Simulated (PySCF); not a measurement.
# EPR calculation of BSi2PH6O3

System: BSi2PH6O3, multiplicity 3, SMILES OB(O)O[Si]P[SiH3].
Method: UKS BHandHLYP, IGLO-III on B O P Si, pcH-1 on H, non-relativistic, mean-field spin-orbit, GIAO (PySCF 2.14.0).

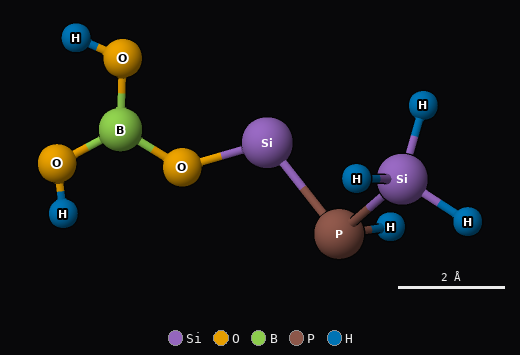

*The structure as given in the input (ball-and-stick view, seen at a tilt).*

Bond lengths as drawn: B–O 1.36 to 1.37 Å, H–O 0.96 Å, H–P 1.43 Å, H–Si 1.49 to 1.50 Å, O–Si 1.68 Å and P–Si 2.25 to 2.27 Å.

### Input file
```
{"job": {"kind": "epr", "xc": "BHandHLYP"}, "charge": 0, "multiplicity": 3}
Si     0.697518     0.210802    -0.302596
O      0.489475     0.775432     1.267836
B      0.913598     0.291920     2.476265
O      0.555327     0.923496     3.630074
O      1.699879    -0.817251     2.518563
P     -0.800016     1.069161    -1.741863
Si    -1.285938    -0.863554    -2.819482
H      0.001784     1.690271     3.453698
H      1.931677    -1.057039     3.420835
H      0.075451     1.605915    -2.738255
H     -2.188527    -1.635879    -1.918399
H     -0.079469    -1.679751    -3.147519
H     -2.000404    -0.530961    -4.091671
```

The first line tells a small driver script what to run in PySCF; the rest is the geometry in Å.

Run on 1 CPU thread, shared host.

Launched with:
```bash
OMP_NUM_THREADS=1 python <driver script> task.json out
```

### Output
```
UKS, coarse grid
  cycle   1  E = -1174.41801793  |g| = 7.13e-01
  cycle   2  E = -1174.37816676  |g| = 8.17e-01
  cycle   3  E = -1174.60350398  |g| = 7.83e-02
  cycle   4  E = -1174.60571566  |g| = 4.84e-02
  cycle   5  E = -1174.60679411  |g| = 9.39e-03
  cycle   6  E = -1174.60696762  |g| = 3.62e-03
  cycle   7  E = -1174.60702772  |g| = 1.99e-03
  cycle   8  E = -1174.60703983  |g| = 8.72e-04
  cycle   9  E = -1174.60704310  |g| = 4.53e-04
UKS, final grid
  cycle   1  E = -1174.60704375  |g| = 3.70e-04
  cycle   2  E = -1174.60704387  |g| = 4.04e-04
  cycle   3  E = -1174.60704395  |g| = 1.03e-04
  cycle   4  E = -1174.60704400  |g| = 6.57e-05
  cycle   5  E = -1174.60704401  |g| = 1.19e-05
E = -1174.60704401 Eh   <S^2> = 2.0104 (exact 2.0000)
g shifts (ppm)      1          2          3
  rmc          -159       -159       -159
  gc             36         27         29
  oz_so       -1756         49       1140
  total       -1879        -84       1010
hyperfine (MHz)  atom isotope    a_iso     a_fc   dipolar eigenvalues
    0  29Si    -477.62    -479.03    -73.17     -4.12     77.30
    1   17O     -17.95     -17.91     -9.21     -3.01     12.21
    2   11B      -2.01      -2.00     -1.10     -0.49      1.59
    3   17O      -0.80      -0.81     -0.52     -0.06      0.58
    4   17O      -0.21      -0.21     -0.48     -0.03      0.51
    5   31P     -31.41     -30.73    -69.33    -62.30    131.63
    6  29Si     -24.16     -24.18     -1.81      0.57      1.24
    7    1H      -0.32      -0.31     -1.21     -0.79      2.00
    8    1H      -0.45      -0.44     -1.06     -0.88      1.94
    9    1H      32.87      32.84     -4.71      0.53      4.18
   10    1H      -1.09      -1.09     -1.81     -0.70      2.51
   11    1H       1.58       1.58     -1.84     -1.06      2.89
   12    1H      13.09      13.09     -1.09     -0.61      1.70
zero-field splitting (cm-1)  D = -0.2583  E = -0.0216  (spin-spin 0.1368, spin-orbit -0.3907)
```

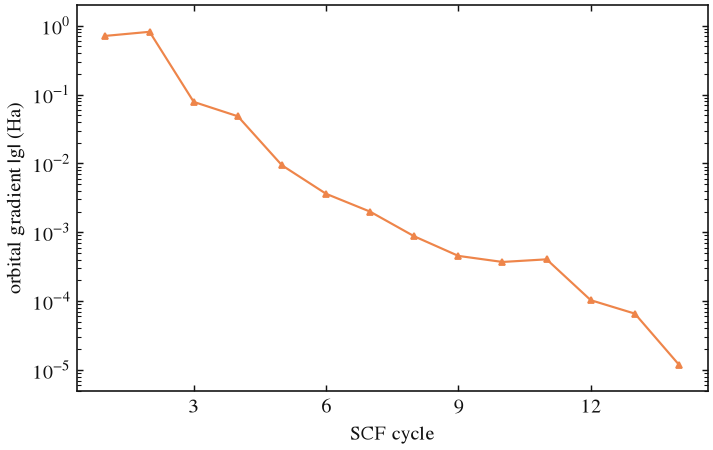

*Convergence of the self-consistent field: orbital gradient |g| against the SCF cycle.*

All cycles printed in the log are drawn one after another.

### Results in brief

- outcome: converged
- total energy: −1174.607044 hartree
- ⟨S²⟩: 2.010
- isotropic g: 2.0020
- wall time: 3.5 min
- peak memory: 1.4 GiB

Hardware used: one thread of Arm Neoverse V1. The machine was shared with other jobs.
